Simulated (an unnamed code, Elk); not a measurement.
## Ga3B: X-ray structure factors from the self-consistent density

The structure of Ga3B used here is made up (a known structure type with other elements) and was relaxed beforehand with PBE. The aim is the Fourier transform of its all-electron density, F(hkl), set beside the sum over free spherical atoms that refinements use.

Calculated with Elk 11.2.3 (patched build); DFT, PBE, all-electron APW+lo, Dirac cores, scalar-relativistic bands, static density, no spin.

The structure was built from a prototype and need not be the compound's stable phase.

### 1. The structure

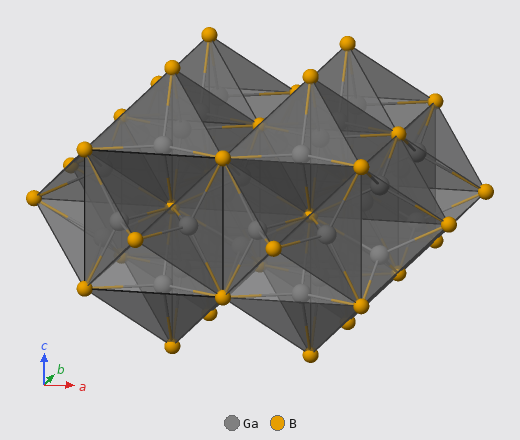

The cell as given, slightly off an axis (gallium grey, boron orange). 2×2×1 cells are drawn. Some periodic images of atoms are drawn too.

### 2. Ground state and structure factors

An all-electron density is needed, since X-rays see the cores too. Task 0 finds the density and task 195 Fourier-transforms it; tshift is off so that phases refer to the origin typed.

elk.in

```
tasks
  0
  195

xctype
  20

spinpol
  .false.

rgkmax
  7.0

gmaxvr
  14.0

lmaxo
  7

lmaxapw
  8

swidth
  0.002

tshift
  .false.

ramdisk
  .false.

hmaxvr
  5.5

maxscl
  120

epspot
  1e-06

sppath
  './'

avec
  9.51733636126 0.00000000000 -0.00000000000
  0.00000000000 9.51733636126 0.00000000000
  -0.00000000000 0.00000000000 9.51733636126

atoms
  2
  'Ga.in'
  6
  0.5000000000 0.2500000000 -0.0000000000   0.000000 0.000000 0.000000
  0.5000000000 0.7500000000 0.0000000000   0.000000 0.000000 0.000000
  -0.0000000000 0.5000000000 0.7500000000   0.000000 0.000000 0.000000
  -0.0000000000 0.5000000000 0.2500000000   0.000000 0.000000 0.000000
  0.7500000000 -0.0000000000 0.5000000000   0.000000 0.000000 0.000000
  0.2500000000 0.0000000000 0.5000000000   0.000000 0.000000 0.000000
  'B.in'
  2
  0.5000000000 0.5000000000 0.5000000000   0.000000 0.000000 0.000000
  -0.0000000000 -0.0000000000 0.0000000000   0.000000 0.000000 0.000000

ngridk
  5 5 5
```

The run is started by

```
$ OMP_NUM_THREADS=4 elk
```

Numbers of over 12 decimals in the logs are rounded to 6 here.

Log:

```text
┌─────────────────────────┐
│ Elk code version 11.2.3 │
└─────────────────────────┘

All units are atomic (Hartree, Bohr, etc.)

┌─────────────────────────────────────────────────┐
│ Ground-state run starting from atomic densities │
└─────────────────────────────────────────────────┘

Lattice vectors :
   9.517336361       0.000000000      -0.000000000
   0.000000000       9.517336361       0.000000000
  -0.000000000       0.000000000       9.517336361

Reciprocal lattice vectors :
  0.6601831719      -0.000000000       0.000000000
  -0.000000000      0.6601831719      -0.000000000
   0.000000000      -0.000000000      0.6601831719

Unit cell volume      :    862.0773907
Brillouin zone volume :   0.2877354355

Muffin-tin inner radius fraction :   0.1000000000E-01

Nuclei treated as point charges

Species : 1 (Ga)
 parameters loaded from : Ga.in
 name : gallium
 nuclear charge    :   -31.00000000
 electronic charge :    31.00000000
 atomic mass :    127097.2539
 muffin-tin radius :    2.354334090
 number of radial points in muffin-tin :    993
 inner part over the whole radius :   0.9852009162E-02
 number on inner part of muffin-tin    :    701
 approximate nuclear radius :   0.7562051033E-04
 number of mesh points to nuclear radius :    339
 atomic positions (lattice), magnetic fields (Cartesian) :
  1 :   0.50000000  0.25000000  0.00000000    0.00000000  0.00000000  0.00000000
  2 :   0.50000000 -0.25000000  0.00000000    0.00000000  0.00000000  0.00000000
  3 :   0.00000000  0.50000000 -0.25000000    0.00000000  0.00000000  0.00000000
  4 :   0.00000000  0.50000000  0.25000000    0.00000000  0.00000000  0.00000000
  5 :  -0.25000000  0.00000000  0.50000000    0.00000000  0.00000000  0.00000000
  6 :   0.25000000  0.00000000  0.50000000    0.00000000  0.00000000  0.00000000

Species : 2 (B)
 parameters loaded from : B.in
 name : boron
 nuclear charge    :   -5.000000000
 electronic charge :    5.000000000
 atomic mass :    19707.24742
 muffin-tin radius :    1.800000000
 number of radial points in muffin-tin :    593
 inner part over the whole radius :   0.9957276294E-02
 number on inner part of muffin-tin    :    405
 approximate nuclear radius :   0.4534157419E-04
 number of mesh points to nuclear radius :    161
 atomic positions (lattice), magnetic fields (Cartesian) :
  1 :   0.50000000  0.50000000  0.50000000    0.00000000  0.00000000  0.00000000
  2 :   0.00000000  0.00000000  0.00000000    0.00000000  0.00000000  0.00000000

Total number of atoms per unit cell :    8
Total muffin-tin volume :    376.8356109
 ratio of muffin-tin to unit cell volume :   0.4371250365

Spin treatment :
 spin-unpolarised

Number of Bravais lattice symmetries :   48
Number of crystal symmetries         :   48
Crystal has inversion symmetry
Real symmetric eigensolver will be used

k-point grid :      5     5     5
k-point offset :    0.000000000       0.000000000       0.000000000
k-point set is reduced with full crystal symmetry group
Total number of k-points :       10

Muffin-tin radius times maximum |G+k| :    7.000000000
 using average radius
Maximum |G+k| for APW functions       :    3.159200364
Maximum (1/2)|G+k|²                   :    4.990273470
Maximum |G| for potential and density :    14.00000000
Constant for pseudocharge density :    8
 order of it for each species :   15  15
 order of it for pair densities of each species (exact exchange by exxq0 0: 16) :   11   5
Radial integration step length :    1

G-vector grid sizes :     45    45    45
Number of G-vectors :    39847

Maximum angular momentum used for
 APW functions            :    8
 outer part of muffin-tin :    7
 inner part of muffin-tin :    2

Total nuclear charge    :   -196.0000000
Total core charge       :    112.0000000
Total valence charge    :    84.00000000
Total excess charge     :    0.000000000
Total electronic charge :    196.0000000

Effective Wigner radius, rₛ :    1.016405933

Number of empty states         :     32
Total number of valence states :     75
[...]
Hartree                     :      3554.3883119126
 Madelung                    :     -14159.845626361
 xc potential                :     -598.71184023367
 exchange                    :     -452.26531431898
 correlation                 :     -9.408539
 electron entropic           :    -0.17800354164262E-02
 total energy                :     -11716.717400364

Density of states at Fermi energy :    137.5220541
 (states/Hartree/unit cell)

Estimated indirect band gap :   0.2954220368E-02
 from k-point 4 to k-point 9
Estimated direct band gap   :   0.1563816093E-01
 at k-point 4

Charges :
 core                        :    112.0000000
 valence                     :    84.00000000
 interstitial                :    12.01692161
 muffin-tins (core leakage)
  species : 1 (Ga)
[...]
species : 2 (B)
[...]
total in muffin-tins        :    183.9830784
 total calculated charge     :    195.9937026
 total charge                :    196.0000000
 error                       :   0.6297409599E-02

RMS change in Kohn-Sham potential (target) :    2.061887744     (  0.1000000000E-05)
Absolute change in total energy (target)   :    1.345330706     (  0.1000000000E-03)

[... loops 3 to 14 left out ...]

┌──────────────────┐
│ Loop number : 15 │
└──────────────────┘

Energies :
 Fermi                       :     0.239028
 sum of occupied eigenvalues :     -6715.8179103259
 electron kinetic            :      11945.003155331
 core electron kinetic       :      11132.920580076
 Coulomb                     :     -23197.140891985
 Coulomb potential           :     -18060.103202583
 nuclear-nuclear             :     -1610.2677634446
 electron-nuclear            :     -25151.730841902
 Hartree                     :      3564.8577133618
 Madelung                    :     -14167.089290693
 xc potential                :     -600.71786307352
 exchange                    :     -452.63915349607
 correlation                 :     -9.414547
 electron entropic           :    -0.19233662195552E-02
 total energy                :     -11714.193360019

Density of states at Fermi energy :    150.4879930
 (states/Hartree/unit cell)

Estimated indirect band gap :   0.3560724324E-02
 from k-point 9 to k-point 7
Estimated direct band gap   :   0.6695107949E-02
 at k-point 4

Charges :
 core                        :    112.0000000
 valence                     :    84.00000000
 interstitial                :    11.78992699
 muffin-tins (core leakage)
  species : 1 (Ga)
[...]
species : 2 (B)
[...]
total in muffin-tins        :    184.2100730
 total calculated charge     :    195.9938916
 total charge                :    196.0000000
 error                       :   0.6108432364E-02

RMS change in Kohn-Sham potential (target) :   0.1012425858E-06 (  0.1000000000E-05)
Absolute change in total energy (target)   :   0.2673466952E-04 (  0.1000000000E-03)

Convergence targets achieved

┌──────────────────┐
│ Loop number : 16 │
└──────────────────┘

Energies :
 Fermi                       :     0.239028
 sum of occupied eigenvalues :     -6715.8179090990
 electron kinetic            :      11945.003153424
 core electron kinetic       :      11132.920578657
 Coulomb                     :     -23197.140889971
 Coulomb potential           :     -18060.103201237
 nuclear-nuclear             :     -1610.2677634446
 electron-nuclear            :     -25151.730839266
 Hartree                     :      3564.8577127395
 Madelung                    :     -14167.089289352
 xc potential                :     -600.71786128540
 exchange                    :     -452.63915345193
 correlation                 :     -9.414547
 electron entropic           :    -0.19233662290914E-02
 total energy                :     -11714.193359865

Density of states at Fermi energy :    150.4879942
 (states/Hartree/unit cell)

Estimated indirect band gap :   0.3560723823E-02
 from k-point 9 to k-point 7
Estimated direct band gap   :   0.6695108887E-02
 at k-point 4

Charges :
 core                        :    112.0000000
 valence                     :    84.00000000
 interstitial                :    11.78992694
 muffin-tins (core leakage)
  species : 1 (Ga)
[...]
atom 6                    :    29.52462101     (  0.9492769572E-03)
  species : 2 (B)
   atom 1                    :    3.531173496     (  0.6411988040E-04)
   atom 2                    :    3.531173496     (  0.6411988040E-04)
 total in muffin-tins        :    184.2100731
 total calculated charge     :    195.9938916
 total charge                :    196.0000000
 error                       :   0.6108432353E-02

┌──────────────────────────────┐
│ Self-consistent loop stopped │
└──────────────────────────────┘

Warning : core states of species 1 leak from the muffin-tin :   0.9492769572E-03

Wrote STATE.OUT
```

The job ended after 37 s (4 threads of Arm Neoverse V1, shared host; peak memory 0.25 GiB; 86 s of CPU time).

SFACRHO.OUT:

```text

h k l indices transformed by vhmat matrix:
   1.000000000       0.000000000       0.000000000    
   0.000000000       1.000000000       0.000000000    
   0.000000000       0.000000000       1.000000000    

      h      k      l  multipl.   |H|            Re(F)            Im(F)           |F|

      0      0      0      1   0.0000000       196.00000      0.40731027E-16   196.00000    
      0      0      1      6  0.66018317       0.0000000      0.70747691E-14  0.70747691E-14
      0     -1      1     12  0.93364000      -47.206691      0.65147037E-14   47.206691    
     -1     -1     -1      8   1.1434708     -0.93466618E-14 -0.88484510E-15  0.93884524E-14
      0      0     -2      6   1.3203663       55.534572      0.12701544E-13   55.534572    
     -1     -2      0     12   1.4762145       96.120819      0.17128172E-13   96.120819    
      1      0     -2     12   1.4762145      -96.120819      0.56548744E-14   96.120819    
     -2      1      1     24   1.6171119       51.049170     -0.55829747E-14   51.049170    
     -2      2      0     12   1.8672800      -39.809671     -0.21717445E-13   39.809671    
     -2      1     -2     24   1.9805495       0.0000000     -0.16670738E-13  0.16670738E-13
     -3      0      0      6   1.9805495     -0.74773294E-14 -0.15665471E-13  0.17358497E-13
      0      3     -1     12   2.0876825      -38.072236     -0.56024963E-14   38.072236    
      1     -3      0     12   2.0876825      -38.072236     -0.14483274E-13   38.072236    
      3     -1      1     24   2.1895799      0.26170653E-14  0.69773958E-15  0.27084814E-14
      2      2      2      8   2.2869416      -116.06723      0.27977990E-13   116.06723    
      0      3     -2     12   2.3803243       78.037000     -0.46302816E-14   78.037000    
     -3      0      2     12   2.3803243      -78.037000     -0.15165308E-13   78.037000    
     -3      1      2     24   2.4701792       41.633088     -0.59581181E-14   41.633088
```

Elk indexes on the primitive cell of elk.in and gives |H| = 4π sin θ/λ in inverse bohr. Below, one row stands for each form hkl of the conventional cell (m members, Friedel mates merged), F is for one primitive cell and the density is static (no thermal factor). Free-atom factors are Waasmaier and Kirfel's, and R is Σm||F|−|F'||/Σm|F|.

| hkl | m | sin θ/λ (Å⁻¹) | abs F, DFT | neutral atoms | diff. |
| --- | --- | --- | --- | --- | --- |
| 100 | 6 | 0.099 | 0.000 | 0.000 | +0.000 |
| 110 | 12 | 0.140 | 47.207 | 47.366 | -0.160 |
| 111 | 8 | 0.172 | 0.000 | 0.000 | +0.000 |
| 200 | 6 | 0.199 | 55.535 | 55.390 | +0.145 |
| 210 | 24 | 0.222 | 96.121 | 96.623 | -0.502 |
| 211 | 24 | 0.243 | 51.049 | 51.474 | -0.425 |
| 220 | 12 | 0.281 | 39.810 | 40.137 | -0.327 |
| 221 | 24 | 0.298 | 0.000 | 0.000 | +0.000 |
| 300 | 6 | 0.298 | 0.000 | 0.000 | +0.000 |
| 310 | 24 | 0.314 | 38.072 | 38.220 | -0.148 |
| 311 | 24 | 0.329 | 0.000 | 0.000 | +0.000 |
| 222 | 8 | 0.344 | 116.067 | 116.626 | -0.559 |
| 320 | 24 | 0.358 | 78.037 | 78.353 | -0.316 |
| 321 | 48 | 0.371 | 41.633 | 41.795 | -0.162 |

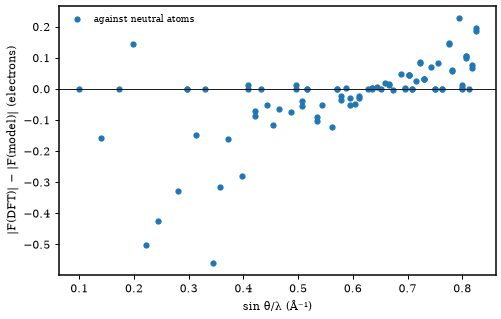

Difference between the calculated structure factors and the independent-atom ones.

### 3. The highest occupied states alone

An energy window below the Fermi level keeps the highest occupied states, to see at which angles they scatter; shallow core shells can lie inside it and anion s states outside. No new self-consistency is needed.

Changes to elk.in since step 2:

```diff
@@ -1,3 +1,2 @@
 tasks
-  0
   195
@@ -40,2 +39,5 @@
 
+wsfac
+  -0.312210 0.539030
+
 sppath
```

The run is started by

```
$ OMP_NUM_THREADS=4 elk
```

Log:

```text
┌─────────────────────────────────┐
│ Elk code version 11.2.3 started │
└─────────────────────────────────┘

Info(readinput): the functional depends on the density's gradient
 muffin-tin radial points multiplied by    2.00000
 (not where nrmtscf is given)

┌────────────────────┐
│ Current task : 195 │
└────────────────────┘
Info(checkmt): changed muffin-tin radius of species 1 (Ga) from   2.4000 to   2.3543

Info(sfacrho): density structure factors written to SFACRHO.OUT

 Energy window :  -0.3122100000      0.5390300000

┌──────────────────┐
│ Elk code stopped │
└──────────────────┘
```

Run time: 16 s. Hardware: 4 threads; peak memory 0.17 GiB.

States within 15 eV below the Fermi level hold 49.63 electrons; any levels below the window count with the cores, and a count that is not whole means the window cuts a band. Their amplitudes can exceed the total, where window and core parts have opposite phase:

| hkl | sin θ/λ (Å⁻¹) | abs F, window | abs F, all |
| --- | --- | --- | --- |
| 100 | 0.099 | 0.000 | 0.000 |
| 110 | 0.140 | 6.369 | 47.207 |
| 111 | 0.172 | 0.000 | 0.000 |
| 200 | 0.199 | 9.276 | 55.535 |
| 210 | 0.222 | 13.373 | 96.121 |
| 211 | 0.243 | 6.897 | 51.049 |
| 220 | 0.281 | 4.907 | 39.810 |
| 221 | 0.298 | 0.000 | 0.000 |
| 300 | 0.298 | 0.000 | 0.000 |
| 310 | 0.314 | 4.809 | 38.072 |

### 4. Another functional

The difference from free atoms is small, so it is set against the change that LDA (Perdew-Wang) makes.

Changes to elk.in since step 3:

```diff
@@ -1,2 +1,3 @@
 tasks
+  0
   195
@@ -4,3 +5,3 @@
 xctype
-  20
+  3
 
@@ -39,5 +40,2 @@
 
-wsfac
-  -0.312210 0.539030
-
 sppath
```

The run is started by

```
$ OMP_NUM_THREADS=4 elk
```

Log:

```text
┌─────────────────────────┐
│ Elk code version 11.2.3 │
└─────────────────────────┘

All units are atomic (Hartree, Bohr, etc.)

┌─────────────────────────────────────────────────┐
│ Ground-state run starting from atomic densities │
└─────────────────────────────────────────────────┘

Lattice vectors :
   9.517336361       0.000000000      -0.000000000
   0.000000000       9.517336361       0.000000000
  -0.000000000       0.000000000       9.517336361

Reciprocal lattice vectors :
  0.6601831719      -0.000000000       0.000000000
[...]
muffin-tins (core leakage)
  species : 1 (Ga)
[...]
species : 2 (B)
   atom 1                    :    3.520421263     (  0.6590562501E-04)
   atom 2                    :    3.520421263     (  0.6590562501E-04)
 total in muffin-tins        :    184.3491747
 total calculated charge     :    195.9937028
 total charge                :    196.0000000
 error                       :   0.6297197615E-02

┌──────────────────────────────┐
│ Self-consistent loop stopped │
└──────────────────────────────┘

Warning : core states of species 1 leak from the muffin-tin :   0.9775413153E-03

Wrote STATE.OUT
[key lines of the parts left out:]
total energy                :     -11696.984017155
```

The job ended after 23 s (4 threads; peak memory 0.19 GiB).

Against the first run R = 0.06 %; the largest change is -0.116 at 222.

### 5. A coarser k-mesh

About half the k-points along each axis test the sampling.

Changes to elk.in since step 4:

```diff
@@ -5,3 +5,3 @@
 xctype
-  3
+  20
 
@@ -64,2 +64,2 @@
 ngridk
-  5 5 5
+  2 2 2
```

The run is started by

```
$ OMP_NUM_THREADS=4 elk
```

Log:

```text
┌─────────────────────────┐
│ Elk code version 11.2.3 │
└─────────────────────────┘

All units are atomic (Hartree, Bohr, etc.)

┌─────────────────────────────────────────────────┐
│ Ground-state run starting from atomic densities │
└─────────────────────────────────────────────────┘

Lattice vectors :
   9.517336361       0.000000000      -0.000000000
   0.000000000       9.517336361       0.000000000
  -0.000000000       0.000000000       9.517336361

Reciprocal lattice vectors :
  0.6601831719      -0.000000000       0.000000000
[...]
muffin-tins (core leakage)
  species : 1 (Ga)
[...]
species : 2 (B)
   atom 1                    :    3.530030856     (  0.6419670350E-04)
   atom 2                    :    3.530030856     (  0.6419670350E-04)
 total in muffin-tins        :    184.2978898
 total calculated charge     :    195.9938450
 total charge                :    196.0000000
 error                       :   0.6154985090E-02

┌──────────────────────────────┐
│ Self-consistent loop stopped │
└──────────────────────────────┘

Warning : core states of species 1 leak from the muffin-tin :   0.9504230414E-03

Wrote STATE.OUT
[key lines of the parts left out:]
total energy                :     -11714.233989230
```

Elapsed: 27 s, on 4 threads; peak memory 0.23 GiB.

Against the first run R = 0.01 %; the largest change is +0.214 at 200.

### 6. Settings against the effect

```csv
run,R against the first run (%),"R against neutral atoms, low angle (%)",wall time
"PBE, rgkmax 7",0.00,0.59,37 s
LDA (Perdew-Wang),0.06,0.58,23 s
k-mesh 2×2×2,0.01,0.63,27 s
```

### 7. Outcome

```yaml
r_against_neutral_atoms_sin_theta_lambda_0p3_a_minus1: 0.59 %
r_against_neutral_atoms_0p3_to_0p82_a_minus1: 0.23 %
```

In words: Independent neutral atoms miss the calculated amplitudes by R = 0.59 % below 0.3 Å⁻¹ and 0.23 % from there to 0.82 Å⁻¹; by shells, 0.34 % below 0.15 Å⁻¹ (1 form), 0.62 % 0.15 to 0.3 (4 forms), 0.35 % 0.3 to 0.45 (9 forms), 0.21 % above 0.45 (48 forms). Bonding, aspherical density and the tables' own atoms all enter these figures, and the runs don't part them. The largest change of an amplitude is -0.56 electrons, at 222. The window's part falls from 49.6 electrons at the origin to at most 6.44 between 0.45 and 0.82 Å⁻¹, where compact states inside the window still scatter. The window holds more than the 24 outer electrons of the free atoms, so shallow core shells lie inside it. Below 0.3 Å⁻¹ the changes that finished (LDA (Perdew-Wang) and k-mesh 2×2×2) move F by R = 0.08 % at most, against the 0.59 % that separates it from free atoms. A single amplitude moves by up to 0.21 electrons, against 0.56 for the largest difference from free atoms. The basis has no finished test. Part of the difference isn't bonding: the tables are fits to free atoms and ions calculated by other methods than this functional. Thermal motion, anomalous dispersion and extinction are left out.

[Logs are printed without paths, hosts, clocks, repeated set-up lines and the standing remarks that a program may print on its own settings, such as how far it seeks lower states.]

[Hosts, paths, dates, database ids (printed as entryN), source tags and the programs' standing remarks are cut or masked in the printed files.]
